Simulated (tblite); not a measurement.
Geometry relaxation, with input and output: C3H9AlF2S

- system: C3H9AlF2S
- method: GFN2-xTB geometry optimisation, gas phase (tblite 0.8.0)

It belongs to a series of runs on one base structure; here: H on C replaced by CHF2.

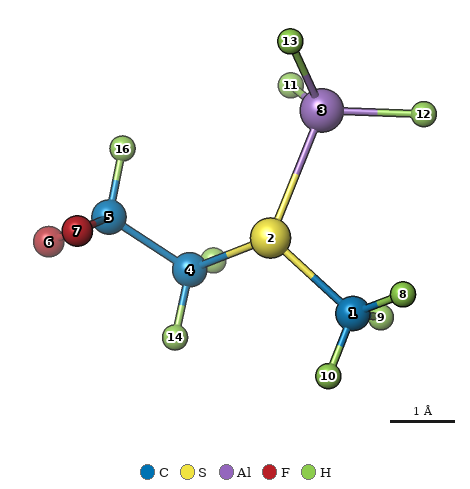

Figure 1. The structure as given in the input (ball-and-stick view, seen at a tilt; atoms are numbered from 1 in the order of the input). Sticks mark near contacts. Bond lengths as drawn: Al–H 1.60 to 1.61 Å, Al–S 2.23 Å, C–C 1.54 Å, C–F 1.38 to 1.39 Å, C–H 1.10 to 1.12 Å and C–S 1.76 to 1.79 Å.

The input:
```
{"job": {"kind": "relax", "xc": "GFN2-xTB", "basis": "xTB"}, "charge": 0, "multiplicity": 1}
C     -1.086000     1.952900     0.150100
S     -0.163200     0.501800     0.537100
Al    -1.547100    -1.231200     0.803500
C      1.023000     0.180100    -0.758700
C      2.046700    -0.868300    -0.299300
F      2.921600    -1.120800    -1.346300
F      2.760600    -0.395700     0.779600
H     -1.815600     2.166100     0.967500
H     -1.634700     1.797100    -0.801700
H     -0.410900     2.818600     0.050600
H     -1.393800    -2.225500    -0.438500
H     -3.061900    -0.691200     0.858900
H     -1.212900    -1.996000     2.164900
H      1.549700     1.117600    -1.011500
H      0.480600    -0.183200    -1.647700
H      1.536300    -1.813300    -0.019700
```

The first line tells a small driver script what to run in tblite; the rest is the geometry in Å.

Run as:
```bash
OMP_NUM_THREADS=1 python <driver script> task.json out
```

What the program printed:
```
step      E/eV     max force
  0    -674.02778    3.765
  1    -674.38742    2.705
  2    -674.69087    1.092
  3    -674.76641    0.700
  4    -674.80979    0.356
  5    -674.82405    0.272
  6    -674.83571    0.266
  7    -674.84612    0.245
  8    -674.85315    0.180
  9    -674.85757    0.159
 10    -674.86266    0.222
 11    -674.87022    0.324
 12    -674.88030    0.384
 13    -674.89091    0.377
 14    -674.89908    0.269
 15    -674.90454    0.222
 16    -674.90923    0.243
 17    -674.91408    0.218
 18    -674.91852    0.181
 19    -674.92234    0.166
 20    -674.92630    0.185
 21    -674.93128    0.289
 22    -674.93749    0.311
 23    -674.94462    0.219
 24    -674.95143    0.263
 25    -674.95623    0.193
 26    -674.95911    0.134
 27    -674.96113    0.135
 28    -674.96267    0.109
 29    -674.96391    0.084
 30    -674.96512    0.098
 31    -674.96655    0.108
 32    -674.96816    0.117
 33    -674.96962    0.113
 34    -674.97082    0.105
 35    -674.97204    0.120
 36    -674.97353    0.104
 37    -674.97530    0.097
 38    -674.97730    0.123
 39    -674.97961    0.151
 40    -674.98226    0.140
 41    -674.98497    0.117
 42    -674.98736    0.130
 43    -674.98930    0.125
 44    -674.99109    0.144
 45    -674.99330    0.129
 46    -674.99600    0.131
 47    -674.99973    0.167
 48    -675.00446    0.186
 49    -675.00899    0.191
 50    -675.01147    0.119
 51    -675.01350    0.098
 52    -675.01511    0.098
 53    -675.01717    0.114
 54    -675.01944    0.117
 55    -675.02174    0.137
 56    -675.02477    0.121
 57    -675.02801    0.133
 58    -675.03112    0.142
 59    -675.03415    0.187
 60    -675.03646    0.212
 61    -675.03958    0.153
 62    -675.04230    0.133
 63    -675.04543    0.130
 64    -675.04761    0.146
 65    -675.05095    0.139
 66    -675.05481    0.179
 67    -675.05918    0.145
 68    -675.06193    0.119
 69    -675.06359    0.084
 70    -675.06465    0.089
 71    -675.06542    0.095
 72    -675.06606    0.079
 73    -675.06661    0.062
 74    -675.06710    0.059
 75    -675.06753    0.042
 76    -675.06789    0.045
 77    -675.06821    0.044
 78    -675.06850    0.048
 79    -675.06884    0.051
 80    -675.06927    0.047
 81    -675.06974    0.053
 82    -675.07019    0.046
 83    -675.07065    0.049
 84    -675.07116    0.050
 85    -675.07173    0.048
 86    -675.07225    0.054
 87    -675.07269    0.054
 88    -675.07303    0.042
 89    -675.07332    0.039
 90    -675.07358    0.038
 91    -675.07385    0.062
 92    -675.07423    0.081
 93    -675.07477    0.081
 94    -675.07540    0.053
 95    -675.07596    0.050
 96    -675.07637    0.049
 97    -675.07671    0.061
 98    -675.07711    0.066
 99    -675.07750    0.042
100    -675.07776    0.024
101    -675.07783    0.024
102    -675.07792    0.021
103    -675.07802    0.018
104    -675.07811    0.018
105    -675.07817    0.018
106    -675.07822    0.017
107    -675.07827    0.016
108    -675.07833    0.015
109    -675.07839    0.015
110    -675.07844    0.019
111    -675.07848    0.020
112    -675.07853    0.020
113    -675.07860    0.018
114    -675.07869    0.019
115    -675.07878    0.023
116    -675.07887    0.022
117    -675.07898    0.025
118    -675.07908    0.024
119    -675.07915    0.021
120    -675.07920    0.015
121    -675.07922    0.015
122    -675.07926    0.019
123    -675.07931    0.023
124    -675.07939    0.027
125    -675.07949    0.025
126    -675.07960    0.026
127    -675.07973    0.028
128    -675.07987    0.031
129    -675.08001    0.034
130    -675.08011    0.025
131    -675.08017    0.019
132    -675.08021    0.015
133    -675.08023    0.011
134    -675.08025    0.007
```

Trajectory as extended XYZ (Å, eV, eV/Å), 7 of the 135 frames kept, from step=0 to step=134:
```
16
Properties=species:S:1:pos:R:3:forces:R:3 step=0 energy=-674.02778
C    -1.0860    1.9529    0.1501   -0.9350   1.3390  -0.9590
S    -0.1632    0.5018    0.5371    1.0640   0.1120   1.9570
Al   -1.5471   -1.2312    0.8035   -2.4820  -2.8020   0.4070
C     1.0230    0.1801   -0.7587    0.5090   0.3160  -1.2590
C     2.0467   -0.8683   -0.2993    0.1370   0.1740  -0.1510
F     2.9216   -1.1208   -1.3463   -0.6590   0.2990   1.1820
F     2.7606   -0.3957    0.7796   -0.3920  -0.4780  -1.0980
H    -1.8156    2.1661    0.9675    0.6040  -0.4170  -0.5610
H    -1.6347    1.7971   -0.8017    0.1520   0.2460   0.5430
H    -0.4109    2.8186    0.0506   -0.2410  -0.3300   0.0580
H    -1.3938   -2.2255   -0.4385    0.5380   0.5620  -0.0940
H    -3.0619   -0.6912    0.8589    0.5990   0.5730  -0.0940
H    -1.2129   -1.9960    2.1649    0.4980   0.5970  -0.1830
H     1.5497    1.1176   -1.0115   -0.1100  -0.2800   0.0930
H     0.4806   -0.1832   -1.6477    0.3620  -0.0550   0.1400
H     1.5363   -1.8133   -0.0197    0.3570   0.1440   0.0180
16
Properties=species:S:1:pos:R:3:forces:R:3 step=22 energy=-674.93749
C    -1.0626    1.8817    0.1187   -0.0410   0.0240  -0.0270
S    -0.0784    0.5158    0.8181   -0.1340   0.2310  -0.1590
Al   -1.6522   -1.3681    0.7857    0.0280  -0.1360   0.0260
C     0.9386    0.1975   -0.6618    0.0560  -0.0120  -0.0220
C     1.9661   -0.8577   -0.3043    0.0960  -0.0450   0.0300
F     2.7708   -1.1084   -1.3618    0.0160   0.0260  -0.0730
F     2.7712   -0.4118    0.6835    0.0700  -0.0320   0.0220
H    -1.8281    2.1464    0.8464    0.1470  -0.0230  -0.0200
H    -1.5480    1.5784   -0.8117    0.1300  -0.0250   0.1500
H    -0.3801    2.7171   -0.0420   -0.1980  -0.0660  -0.0080
H    -1.1638   -1.9894   -0.5882   -0.0120   0.0910   0.0640
H    -2.9418   -0.4749    0.7863    0.0210   0.0040  -0.0100
H    -1.0974   -1.9710    2.1318   -0.0530   0.0040  -0.1170
H     1.4417    1.1292   -0.9294    0.0280  -0.0430  -0.0040
H     0.3350   -0.1635   -1.4976   -0.0810   0.0120   0.0940
H     1.5214   -1.8124    0.0149   -0.0750  -0.0090   0.0540
16
Properties=species:S:1:pos:R:3:forces:R:3 step=45 energy=-674.99330
C    -1.1552    1.8306    0.1119    0.0160   0.0000   0.0010
S    -0.0183    0.6402    0.8747    0.1040   0.0240  -0.0470
Al   -1.5754   -1.2696    0.7178   -0.0850   0.0100  -0.0140
C     1.0054    0.2239   -0.5843   -0.0610   0.0860   0.0330
C     1.9667   -0.9034   -0.2537   -0.0280   0.0000   0.0190
F     2.6260   -1.2715   -1.3761    0.0040  -0.0200  -0.0620
F     2.9166   -0.5121    0.6194    0.0010   0.0490   0.0610
H    -1.8530    2.1440    0.8816    0.0100  -0.0420   0.0790
H    -1.7064    1.3616   -0.6992   -0.0060  -0.0770  -0.0710
H    -0.5976    2.6923   -0.2340    0.0990   0.0300  -0.0770
H    -1.0840   -1.6964   -0.7162   -0.0730  -0.0240  -0.0360
H    -2.8630   -0.3762    0.8180   -0.0010  -0.0620   0.0180
H    -1.0508   -2.0523    1.9561    0.0520  -0.0290   0.0230
H     1.5643    1.1071   -0.8906    0.0360   0.0660   0.0260
H     0.3564   -0.1183   -1.3932   -0.0190   0.0330  -0.0020
H     1.4607   -1.7908    0.1564   -0.0490  -0.0450   0.0480
16
Properties=species:S:1:pos:R:3:forces:R:3 step=67 energy=-675.05918
C    -1.2114    1.7418    0.0179   -0.0230   0.0090  -0.0160
S    -0.0014    0.7349    0.9047   -0.0390  -0.0020   0.0770
Al   -1.5284   -1.2169    0.6817    0.0660  -0.0440  -0.0610
C     1.0955    0.3283   -0.4897    0.0910  -0.0690  -0.0890
C     1.9013   -0.9217   -0.1776    0.0510  -0.0390   0.0380
F     2.4142   -1.4305   -1.3236   -0.0520   0.0020   0.0670
F     2.9620   -0.6532    0.6129    0.0210   0.0920   0.0190
H    -1.8292    2.2284    0.7674    0.0050  -0.0070  -0.0160
H    -1.8306    1.0932   -0.6099    0.0070   0.0570  -0.0150
H    -0.6845    2.4871   -0.5700   -0.0440   0.0000  -0.0210
H    -1.3061   -1.2981   -0.8825   -0.0160   0.0000   0.0290
H    -2.8179   -0.4945    1.1780    0.0120   0.0510   0.0360
H    -0.7244   -2.1779    1.6172    0.0040  -0.0070   0.0090
H     1.7586    1.1693   -0.6917    0.0610   0.0380   0.0740
H     0.4962    0.1141   -1.3742   -0.1110  -0.0100  -0.0130
H     1.2985   -1.6955    0.3280   -0.0330  -0.0700  -0.1180
16
Properties=species:S:1:pos:R:3:forces:R:3 step=89 energy=-675.07332
C    -1.2218    1.7521   -0.0066    0.0130  -0.0210   0.0130
S    -0.0154    0.7466    0.8952    0.0250  -0.0040  -0.0100
Al   -1.4974   -1.2266    0.6975   -0.0180   0.0140   0.0000
C     1.0929    0.3261   -0.4927   -0.0050   0.0020  -0.0150
C     1.8824   -0.9325   -0.1764   -0.0130   0.0040  -0.0050
F     2.4886   -1.3792   -1.3009    0.0210   0.0010  -0.0070
F     2.8710   -0.6782    0.7067   -0.0010  -0.0070   0.0180
H    -1.8445    2.2378    0.7388    0.0080   0.0020  -0.0100
H    -1.8356    1.1072   -0.6392   -0.0300  -0.0210  -0.0130
H    -0.6974    2.4954   -0.5975    0.0090   0.0220   0.0040
H    -1.3602   -1.3186   -0.8733    0.0120   0.0330   0.0090
H    -2.7248   -0.4512    1.2813   -0.0090  -0.0290   0.0000
H    -0.6654   -2.2164    1.5754    0.0040   0.0050   0.0240
H     1.7775    1.1585   -0.6660   -0.0040  -0.0040   0.0030
H     0.4889    0.1329   -1.3803   -0.0040   0.0030  -0.0010
H     1.2535   -1.7449    0.2267   -0.0090   0.0000  -0.0110
16
Properties=species:S:1:pos:R:3:forces:R:3 step=112 energy=-675.07853
C    -1.2237    1.7441   -0.0145    0.0000   0.0040  -0.0080
S     0.0034    0.7584    0.8793   -0.0030   0.0010  -0.0050
Al   -1.4831   -1.2122    0.7311    0.0020  -0.0010  -0.0010
C     1.0970    0.3269   -0.5178   -0.0020   0.0070   0.0070
C     1.8645   -0.9423   -0.1944    0.0110   0.0050  -0.0030
F     2.5922   -1.3189   -1.2721   -0.0060  -0.0090  -0.0030
F     2.7515   -0.7303    0.8010   -0.0010  -0.0190   0.0070
H    -1.8439    2.2249    0.7358   -0.0070  -0.0010   0.0010
H    -1.8375    1.0900   -0.6397   -0.0040   0.0050   0.0080
H    -0.7156    2.4957   -0.6101    0.0040  -0.0030  -0.0050
H    -1.3555   -1.2879   -0.8423   -0.0020  -0.0050  -0.0060
H    -2.7176   -0.4614    1.3295    0.0090  -0.0020  -0.0050
H    -0.6323   -2.1927    1.6009    0.0000   0.0000   0.0150
H     1.7964    1.1473   -0.6873    0.0000   0.0070   0.0050
H     0.4908    0.1468   -1.4059   -0.0070   0.0040   0.0000
H     1.2059   -1.7795    0.0954    0.0070   0.0060  -0.0060
16
Properties=species:S:1:pos:R:3:forces:R:3 step=134 energy=-675.08025
C    -1.2366    1.7365   -0.0285    0.0000   0.0000   0.0030
S     0.0002    0.7772    0.8821   -0.0040  -0.0040  -0.0040
Al   -1.4560   -1.2185    0.7489   -0.0010   0.0070   0.0020
C     1.1139    0.3533   -0.5022   -0.0010   0.0000   0.0000
C     1.8376   -0.9494   -0.2109   -0.0040   0.0000   0.0010
F     2.5775   -1.3056   -1.2876   -0.0030  -0.0010   0.0000
F     2.7066   -0.8064    0.8113    0.0050   0.0010   0.0040
H    -1.8400    2.2513    0.7130   -0.0040  -0.0030   0.0010
H    -1.8668    1.0634   -0.6158   -0.0010  -0.0030  -0.0040
H    -0.7342    2.4598   -0.6624    0.0050   0.0040   0.0010
H    -1.3112   -1.3142   -0.8233    0.0010   0.0010   0.0010
H    -2.7054   -0.4718    1.3199    0.0040  -0.0030  -0.0020
H    -0.6039   -2.1695    1.6499    0.0040   0.0000   0.0010
H     1.8396    1.1587   -0.6281    0.0030  -0.0010  -0.0040
H     0.5226    0.2215   -1.4084   -0.0020   0.0050   0.0020
H     1.1486   -1.7773    0.0308   -0.0040  -0.0010  -0.0010
```

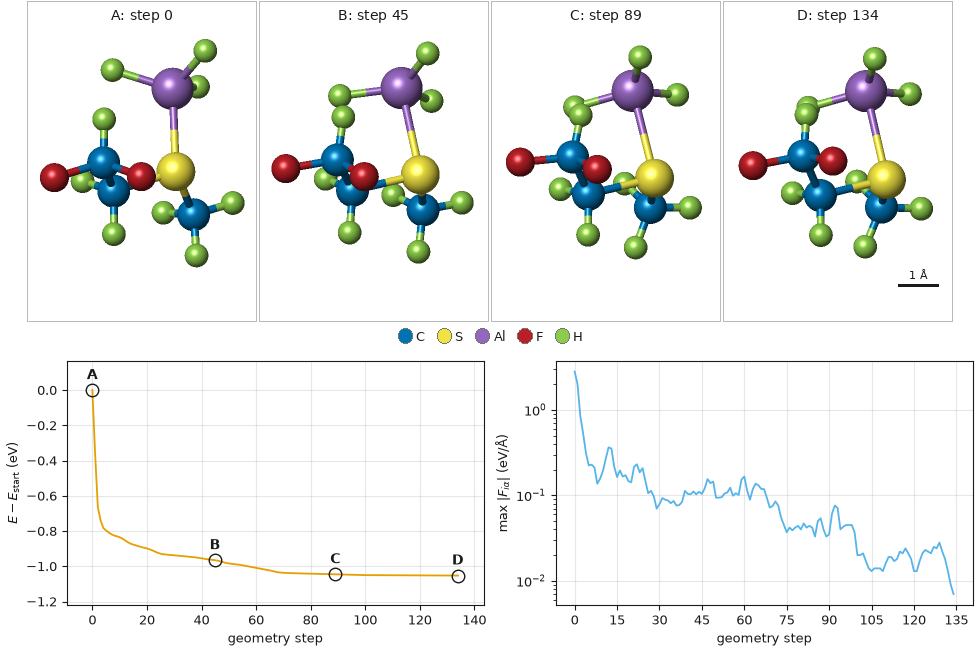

Figure 2. Frames of the relaxation (ball-and-stick view, seen at a tilt) above the curves, on which the letters mark them (steps are counted from 0).

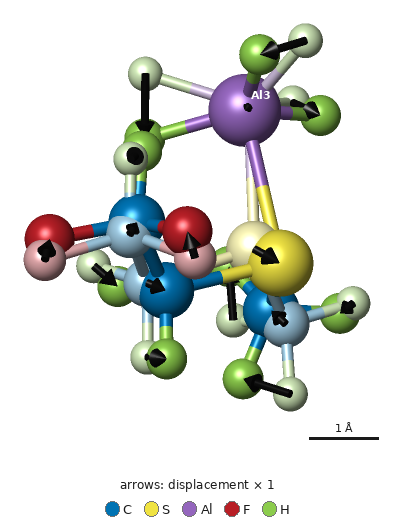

Figure 3. Start (faint) and end (solid) with the displacements as black arrows, at true length (ball-and-stick view, seen at a tilt). The two geometries are laid on each other by the best rigid fit. The atom that moves furthest after the best rigid fit is H11 (0.99 Å). By element the largest moves are H 0.99 Å, S 0.47 Å, F 0.41 Å, C 0.32 Å, Al 0.11 Å. Among the contacts that change: S2–Al3 2.234 → 2.474 Å, C1–S2 1.763 → 1.811 Å, Al3–H12 1.609 → 1.564 Å, S2–C4 1.786 → 1.827 Å. Among the angles that change: C1–S2–Al3 109.9° → 89.9°, S2–Al3–H11 109.3° → 92.8°, S2–Al3–H12 109.1° → 93.8°. The energy falls by 1.052 eV in 134 geometry steps. The largest force component goes from 2.8 to 0.007 eV/Å. (Atoms are counted from 1 in the order of the input.)

Summary:

- outcome: converged
- total energy: −675.0802 eV
- hardware: 1 CPU thread, shared host
- wall time: 1.6 s
- peak memory: 0.18 GiB

Hardware: one thread of Arm Neoverse N1. The machine was shared with other jobs.
